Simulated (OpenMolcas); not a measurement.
**C2H3Al (SMILES C#[C][AlH2]): a chain of runs**

We compute a single-point energy (HF/ANO-R0), then the energy (CASSCF(2,2)/ANO-R1), then the energy along one coordinate (CASPT2(2,2)/ANO-R1), then an energy scan (SC-NEVPT2(2,2)/ANO-R1), then an energy scan (MC-PDFT[tPBE](2,2)/ANO-R1) of C2H3Al. 

The results are computed with OpenMolcas 26.06.

## Step 1: The molecule

The species is C2H3Al (6 atoms), meant as a singlet with charge 0. As SMILES, `C#[C][AlH2]`. The shape is that of a PBE0-D4/def2-TZVP optimisation.

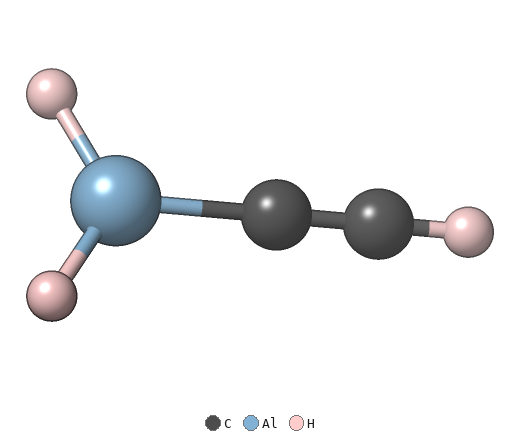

Viewed from a chosen angle; carbon dark grey, aluminium light blue, hydrogen pink.

## Step 2: The energy at HF/ANO-R0 (sfX2C) (run 1)

Contents of geom.xyz:

```xyz
6

C     -0.792800    -1.637600    -0.298100
C     -0.266100    -0.564200    -0.106200
Al     0.564800     1.124200     0.195000
H     -1.257000    -2.583100    -0.467400
H      1.356700     1.804700    -0.990500
H      0.436600     1.792000     1.621000
```

Contents of step1.input:

```
&gateway
  coord = geom.xyz
  basis = ANO-R0
  group = NoSym

&seward

&scf
  prorbitals = 0

&localisation
  occupied
  freeze
  pipek-mezey

&localisation
  fileorb = $Project.LocOrb
  virtual
  pipek-mezey
```

Run with:

```console
$ export MOLCAS_MEM=1860
$ pymolcas step1.input > step1.log
```

The log of the run, cut to the lines that bear on the results:

```text
--- Start Module: gateway ---
[...]
--- Stop Module: gateway /rc=_RC_ALL_IS_WELL_ ---
[...]
      Basis functions           22
[...]
       Convergence after  10 Iterations
[...]
::    Total SCF energy                               -319.4324868068
[...]
      Total spin, S                                     0.0000000000
[...]
      Total electronic charge=   28.000000
      Total            charge=   -0.000000
[...]
      Dipole Moment (debye):
      Origin of the operator (angstrom)=    0.0569    0.0913    0.0106
                   X= -1.1955E+00               Y= -2.4321E+00               Z= -4.3470E-01           Total=  2.7447E+00
      Quadrupole Moment (debye*angstrom):
[...]
--- Start Module: localisation ---
[...]
--- Stop Module: localisation /rc=_RC_ALL_IS_WELL_ ---
--- Start Module: localisation ---
[...]
--- Stop Module: localisation /rc=_RC_ALL_IS_WELL_ ---
[...]
```

It took 3.6 s on 1 thread of Intel Xeon Platinum 8259CL at 2.50GHz (Skylake/Cascade Lake), shared host; peak memory 0.38 GiB.

## Step 3: A single-point energy at CASSCF(2,2)/ANO-R1 (sfX2C) (run 2)

geom.xyz is that of step 2.

Contents of step2.inp:

```
* C2H3Al CASSCF

&GATEWAY
 Coord = geom.xyz
 Basis = ANO-R0
 Group = NoSym

&SEWARD

&RASSCF
 FileOrb = $CurrDir/step1.LocOrb
 Alter = 2
 1 11 14
 1 15 21
 Spin = 1
 Nactel = 2 0 0
 Inactive = 13
 Ras2 = 2
 OrbListing = Nothing
>>> COPY $Project.RunFile RUNFIL1
>>> COPY $Project.RasOrb INPORB

&GATEWAY
 Coord = geom.xyz
 Basis = ANO-R1
 Group = NoSym

&SEWARD
>>> COPY $Project.RunFile RUNFIL2

&EXPBAS

&RASSCF
 FileOrb = $Project.ExpOrb
 Spin = 1
 Nactel = 2 0 0
 Inactive = 13
 Ras2 = 2
 OrbListing = Nothing
 OrbAppear = Compact
```

Run with:

```console
$ export MOLCAS_MEM=1860
$ pymolcas step2.inp > step2.log
```

The log of the run, cut to the lines that bear on the results:

```text
--- Start Module: gateway ---
[...]
      Basis functions           22
[...]
      Number of active orbitals                  2
[...]
      Spin quantum number                      0.0
[...]
      Active orbitals                            2
[...]
      Number of CSFs                             3
[...]
      Number of root(s) required                 1
[...]
      Convergence after 10 iterations
[...]
      printout of CI-coefficients larger than  0.05 for root  1
      energy=    -319.439055
      conf/sym  11     Coeff  Weight
             1  20   0.99587 0.99175
             3  02  -0.09083 0.00825
      Natural orbitals and occupation numbers for root  1
      sym 1:   1.983502   0.016498
      ************************************************************************************************************************
      *                                                    Final results                                                     *
[...]
::    RASSCF root number  1 Total energy:   -319.43905465
[...]
      Basis functions           61
[...]
      Convergence after 13 iterations
[...]
::    RASSCF root number  1 Total energy:   -319.80798885
[...]
      Total electronic charge=   28.000000
      Total            charge=   -0.000000
[...]
```

It took 11 s on 1 thread of Intel Xeon Platinum 8259CL at 2.50GHz (Skylake/Cascade Lake), shared host; peak memory 0.41 GiB.

## Step 4: The energy along one coordinate at CASPT2(2,2)/ANO-R1 (sfX2C, ipea shift 0.25 Eh, pt2 variant SS) (run 3)

Contents of step3.inp:

```
>>> EXPORT MOLCAS_PRINT=2
>>> COPY $CurrDir/step2.RasOrb $Project.RasOrb
>>> ForEach K in (1, 2, 3, 4, 5, 6, 7, 8, 9)

&GATEWAY
  COORD=$CurrDir/point$K.xyz
  BASIS=ANO-R1
  GROUP=NoSym

&SEWARD

&RASSCF
  FILEORB=$Project.RasOrb
  SPIN=1
  NACTEL=2 0 0
  INACTIVE=13
  RAS2=2
  ORBLISTING=Nothing
  ORBAPPEAR=Compact

&CASPT2
  IMAGINARY=0.2
  FROZEN=7
>>> EndDo
```

Run with:

```console
$ export MOLCAS_MEM=1860
$ pymolcas step3.inp > step3.log
```

The log of the run:

```text
--- Start Module: gateway ---

                                              &GATEWAY

                       available to each process: 1.9 GB of memory, 1 thread

++    Symmetry information:
      ---------------------

                    Character Table for C1

                             E
                    a        1  x, y, xy, Rz, z, xz, Ry, yz, Rx, I
--

++    Basis set information:
      ----------------------

      Basis set label: C.ANO-R...3S2P1D.

      Electronic valence basis set:
      ------------------
      Associated Effective Charge   6.000000 au
      Associated Actual Charge      6.000000 au
      Nuclear Model: Finite nucleus - Gaussian distribution
        Gaussian exponent, Xi/bohr**(-2):  6.80775E+08

      Shell  nPrim  nBasis  Cartesian Spherical Contaminant
         s      12       3        X
         p       7       2        X
         d       3       1                 X

      Basis set label: AL.ANO-R...4S3P1D.

      Electronic valence basis set:
      ------------------
      Associated Effective Charge  13.000000 au
      Associated Actual Charge     13.000000 au
      Nuclear Model: Finite nucleus - Gaussian distribution
        Gaussian exponent, Xi/bohr**(-2):  4.43360E+08

      Shell  nPrim  nBasis  Cartesian Spherical Contaminant
         s      16       4        X
         p      11       3        X
         d       7       1                 X

      Basis set label: H.ANO-R...2S1P.

      Electronic valence basis set:
      ------------------
      Associated Effective Charge   1.000000 au
      Associated Actual Charge      1.000000 au
      Nuclear Model: Finite nucleus - Gaussian distribution
        Gaussian exponent, Xi/bohr**(-2):  2.12482E+09

      Shell  nPrim  nBasis  Cartesian Spherical Contaminant
         s       7       2        X
         p       4       1        X
--

++    Molecular structure info:
      -------------------------

                    ************************************************
                    **** Cartesian Coordinates / bohr, angstrom ****
                    ************************************************

     Center  Label                x              y              z                     x              y              z
        1      C1              -1.348745      -2.966207      -0.787029             -0.713725      -1.569649      -0.416478
        2      C2              -0.353426      -0.937775      -0.424391             -0.187025      -0.496249      -0.224578
        3      AL3              1.216747       2.252839       0.144795              0.643875       1.192151       0.076622
        4      H4              -2.225956      -4.752943      -1.106960             -1.177925      -2.515149      -0.585778
        5      H5               2.563791       3.410389      -1.871774              1.356700       1.804700      -0.990500
        6      H6               0.974485       3.514798       2.839544              0.515675       1.859951       1.502622

                    ***************************************
                    *    InterNuclear Distances / bohr    *
                    ***************************************

               1 C1            2 C2            3 AL3           4 H4            5 H5            6 H6
    1 C1       0.000000
    2 C2       2.288384        0.000000
    3 AL3      5.889693        3.601310        0.000000
    4 H4       2.016006        4.304390        7.905699        0.000000
    5 H5       7.559470        5.432458        2.687191        9.495609        0.000000
    6 H6       7.781571        5.678206        2.985449        9.704290        4.973260        0.000000

                    *******************************************
                    *    InterNuclear Distances / angstrom    *
                    *******************************************

               1 C1            2 C2            3 AL3           4 H4            5 H5            6 H6
    1 C1       0.000000
    2 C2       1.210961        0.000000
    3 AL3      3.116691        1.905731        0.000000
    4 H4       1.066824        2.277785        4.183516        0.000000
    5 H5       4.000299        2.874733        1.422000        5.024860        0.000000
    6 H6       4.117830        3.004777        1.579832        5.135289        2.631736        0.000000

                    **************************************
                    *    Valence Bond Angles / degree    *
                    **************************************
                          Atom centers                 Phi
                      2 C2       1 C1       4 H4       179.98
                      5 H5       3 AL3      6 H6       122.41
--

            Nuclear Potential Energy             69.97593220 au

--- Stop Module: gateway /rc=_RC_ALL_IS_WELL_ ---

--- Start Module: seward ---

                                              &SEWARD

                       available to each process: 1.9 GB of memory, 1 thread

               SEWARD will generate:
                  Multipole Moment integrals up to order  2
                  Kinetic Energy integrals
                  Nuclear Attraction integrals (finite nuclei - Gaussian type)
                  One-Electron Hamiltonian integrals
                  Velocity integrals
                  Relativistic X2C integrals
                  Orbital angular momentum around (  0.2542   0.2986  -0.1994 )
                  Velocity quadrupole around (  0.2542   0.2986  -0.1994 )
                  Atomic mean-field integrals
                  Two-Electron Repulsion integrals

[... 113 lines left out ...]
      Convergence after 10 iterations
[... 12 lines left out ...]
      conf/sym  11     Coeff  Weight
[... 14 lines left out ...]
      RASSCF energy for state  1                   -319.79987183
[... 42 lines left out ...]
      Dipole Moment (debye):
[... 107 lines left out ...]
      Imaginary shift                            0.20
[... 49 lines left out ...]
      Total energy:            -320.1087625333
[... 266 lines left out ...]
                                         RASSCF iterations: Energy and convergence statistics
[... 21 lines left out ...]
      energy=    -319.807990
[... 11 lines left out ...]
++    Final optimization conditions:
[... 17 lines left out ...]
      Von Neumann Entropy (Root   1) =  0.09552
[... 94 lines left out ...]
 ###    WARNING: User changed nr of frozen orbitals.                         ###
[... 87 lines left out ...]
      Reference energy:        -319.8079899753
[... 200 lines left out ...]
      Nuclear repulsion energy =   68.93605010
[... 89 lines left out ...]
      printout of CI-coefficients larger than  0.05 for root  1
[... 9 lines left out ...]
      *                                                    Final results                                                     *
[... 19 lines left out ...]
::    RASSCF root number  1 Total energy:   -319.80387324
[... 83 lines left out ...]
      Spin density orbitals for root   1 are written to the SPDORB.1 file
[... 97 lines left out ...]
  FINAL CASPT2 RESULT:
[... 30 lines left out ...]
::    CASPT2 Root  1     Total energy:   -320.11080411
[... 258 lines left out ...]
      Note: transformation to natural orbitals
[... 8 lines left out ...]
      Natural orbitals and occupation numbers for root  1
[... 20 lines left out ...]
      Final state energy(ies):
[... 85 lines left out ...]
      Natural orbitals for root   1 are written to the RASORB.1 file
[... 72 lines left out ...]
 Compute H0 matrices for state    1
[... 33 lines left out ...]
      Reference weight:           0.88277
[... 273 lines left out ...]
      Convergence after  9 iterations
[... 12 lines left out ...]
      conf/sym  11     Coeff  Weight
[... 14 lines left out ...]
      RASSCF energy for state  1                   -319.75967442
[... 42 lines left out ...]
      Dipole Moment (debye):
[... 107 lines left out ...]
      Imaginary shift                            0.20
[... 49 lines left out ...]
      Total energy:            -320.0636017698
[... 265 lines left out ...]
                                         RASSCF iterations: Energy and convergence statistics
[... 21 lines left out ...]
      energy=    -319.729324
[... 11 lines left out ...]
++    Final optimization conditions:
[... 17 lines left out ...]
      Von Neumann Entropy (Root   1) =  0.45104
[... 94 lines left out ...]
 ###    WARNING: User changed nr of frozen orbitals.                         ###
[... 86 lines left out ...]
      Reference energy:        -319.7293243104
[... 200 lines left out ...]
      Nuclear repulsion energy =   66.62862976
[... 89 lines left out ...]
      printout of CI-coefficients larger than  0.05 for root  1
[... 9 lines left out ...]
      *                                                    Final results                                                     *
[... 19 lines left out ...]
::    RASSCF root number  1 Total energy:   -319.70545253
[... 83 lines left out ...]
      Spin density orbitals for root   1 are written to the SPDORB.1 file
[... 96 lines left out ...]
  FINAL CASPT2 RESULT:
[... 30 lines left out ...]
::    CASPT2 Root  1     Total energy:   -320.00577263
[... 258 lines left out ...]
      Note: transformation to natural orbitals
[... 8 lines left out ...]
      Natural orbitals and occupation numbers for root  1
[... 20 lines left out ...]
      Final state energy(ies):
[... 85 lines left out ...]
      Natural orbitals for root   1 are written to the RASORB.1 file
[... 72 lines left out ...]
 Compute H0 matrices for state    1
[... 31 lines left out ...]
      Reference weight:           0.88440
[... 273 lines left out ...]
      Convergence after  9 iterations
[... 12 lines left out ...]
      conf/sym  11     Coeff  Weight
[... 14 lines left out ...]
      RASSCF energy for state  1                   -319.68707908
[... 42 lines left out ...]
      Dipole Moment (debye):
[... 22 lines left out ...]
                   C1       C2       AL3      H4       H5       H6
      Nuclear      6.0000   6.0000  13.0000   1.0000   1.0000   1.0000
      Electronic  -6.2809  -6.3279 -12.5103  -0.6933  -1.0048  -1.1827

      Total       -0.2809  -0.3279   0.4897   0.3067  -0.0048  -0.1827
--

      Natural Bond Order analysis for root number:  1

++    Natural Bond Order analysis
      ---------------------------
      Based on LoProp computed density
      -------------------------------------------------------------------------------------
      Atom A       Atom B       Bond Order
        C1           H4             0.778
      -------------------------------------------------------------------------------------
      NBO located      1.556 electrons involved in    1 bonds.
      NBO located      0.991 non-bonded electrons on atom C1
      NBO located      0.997 non-bonded electrons on atom C2
      NBO located      0.992 non-bonded electrons on atom AL3
      NBO located      0.997 non-bonded electrons on atom AL3
      NBO located      1.000 non-bonded electrons on atom AL3
      NBO located      0.999 non-bonded electrons on atom AL3
      NBO located      0.999 non-bonded electrons on atom AL3
      The remaining    7.297 electrons are to be considered as diffuse
--

--

      Average orbitals are written to the RASORB file
      Natural orbitals for root   1 are written to the RASORB.1 file
      Spin density orbitals for root   1 are written to the SPDORB.1 file

--- Stop Module: rasscf /rc=_RC_ALL_IS_WELL_ ---
--- Module rasscf spent 1 second ---

--- Start Module: caspt2 ---

                                              &CASPT2

                       available to each process: 1.9 GB of memory, 1 thread

 ###############################################################################
 ###    WARNING: User changed nr of frozen orbitals.                         ###
 ###############################################################################

++    Wave function specifications:
      -----------------------------

      Number of closed shell electrons          12
      Number of electrons in active shells       2
      Max number of holes in RAS1 space          0
      Max number of electrons in RAS3 space      0
      Number of inactive orbitals                6
      Number of active orbitals                  2
      Number of secondary orbitals              46
      Spin quantum number                      0.0
      State symmetry                             1
      Number of CSFs                             3
      Number of CASSCF root(s) available         1
      CASPT2 state passed to geometry opt.       1
      A file JOBMIX will be created
      This is a CASSCF or RASSCF reference function
--

++    Orbital specifications:
      -----------------------

      Symmetry species                           1
                                                 a
      Frozen orbitals                            7
      Inactive orbitals                          6
      Active orbitals                            2
      Secondary orbitals                        46
      Deleted orbitals                           0
      Number of basis functions                 61
--

++    CASPT2 specifications:
      ----------------------

      Type of calculation                        SS-CASPT2
      Fock operator                              state-specific
      IPEA shift                                 0.25
      Real shift                                 0.00
      Imaginary shift                            0.20
      The input orbitals will be transformed to quasi-canonical
--

--------------------------------------------------------------------------------
 Estimated memory requirements:
  POLY3 :                   250070
  RHS:                      281779
  SIGMA :                   301888
  PRPCTL:                        0
 Available workspace:    232488648

++ CASPT2 computation for group   1

********************************************************************************
 Multi-State initialization phase begins for group   1
--------------------------------------------------------------------------------
********************************************************************************
 Compute H0 matrices for state    1
--------------------------------------------------------------------------------
--------------------------------------------------------------------------------
 H0 matrices have been computed.

********************************************************************************
  CASPT2 EQUATION SOLUTION
--------------------------------------------------------------------------------

  Total nr of CASPT2 parameters:
   Before reduction:       73910
   After  reduction:       69240

 Variance of |WF0>:       0.8121515891

 The contributions to the second order correlation energy in atomic units.
-----------------------------------------------------------------------------------------------------------------------------
  IT.      VJTU        VJTI        ATVX        AIVX        VJAI        BVAT        BJAT        BJAI        TOTAL       RNORM
-----------------------------------------------------------------------------------------------------------------------------
   1     0.000000   -0.000014   -0.000000   -0.001015   -0.005321   -0.000051   -0.010172   -0.278528   -0.295102    0.000420
   2     0.000000   -0.000014   -0.000000   -0.001023   -0.005322   -0.000051   -0.010173   -0.278534   -0.295117    0.000048
   3     0.000000   -0.000014   -0.000000   -0.001023   -0.005322   -0.000051   -0.010172   -0.278533   -0.295115    0.000005
-----------------------------------------------------------------------------------------------------------------------------

  FINAL CASPT2 RESULT:

      Reference energy:        -319.6870790812
      E2 (Non-variational):      -0.2951150230
      Shift correction:          -0.0027836343
      E2 (Variational):          -0.2978986572
      Total energy:            -319.9849777384
      Residual norm:              0.0000007232
      Reference weight:           0.88495

      Contributions to the CASPT2 correlation energy
      Active & Virtual Only:         -0.0000514739
      One Inactive Excited:          -0.0111950681
      Two Inactive Excited:          -0.2838684810

++ Denominators, etc.
--------------------------------------------------------------------------------------------------------------
 Report on small energy denominators, large coefficients, and large energy contributions.
CASE  SYMM ACTIVE-MIX  NON-ACTIVE INDICES          DENOMINATOR     RHS VALUE       COEFFICIENT     CONTRIBUTION
ATVX     1  Mu1.0001  Se1.016                       0.25477359     -0.00000002      0.00000011     -0.00000000
ATVX     1  Mu1.0001  Se1.017                       0.28777801     -0.00000028      0.00031038     -0.00000000
BJAIP    1  Se1.019 In1.012 Se1.019 In1.012         1.14410611      0.06246547     -0.05309755     -0.00331676
[... 18 lines of this table left out ...]
BJAIM    1  Se1.036 In1.012 Se1.036 In1.013         2.86974568     -0.07876299      0.02731772     -0.00215163
--

   (Skipping property calculation,
    use PROP keyword to activate)
--

  Total CASPT2 energies:
::    CASPT2 Root  1     Total energy:   -319.98497774

  A NEW JOBIPH FILE NAMED 'JOBMIX' IS PREPARED.
********************************************************************************
--- Stop Module: caspt2 /rc=_RC_ALL_IS_WELL_ ---

>>> END FOREACH

.##################.
.# Happy landing! #.
.##################.

    Timing: Wall=73.79 User=64.66 System=8.22
```

It took 74 s on 1 thread of Intel Xeon Platinum 8259CL at 2.50GHz (Skylake/Cascade Lake), shared host; peak memory 0.41 GiB.

The scan, from its lowest point:

| H5–Al3 (Å) | energy (kJ/mol) |
| --- | --- |
| 1.422 | 18.7 |
| 1.580 | 0.0 |
| 1.738 | 13.3 |
| 1.975 | 60.7 |
| 2.291 | 137.3 |
| 2.686 | 221.6 |
| 3.159 | 289.1 |
| 3.791 | 329.5 |
| 4.739 | 343.7 |

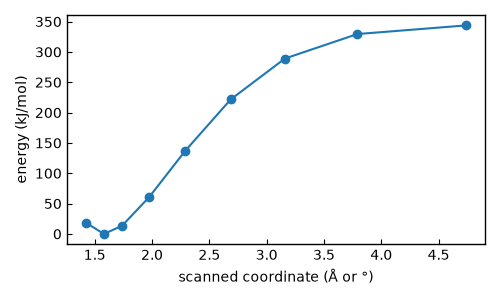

Energy along the scan.

(Part 1 of 3 ends here.)
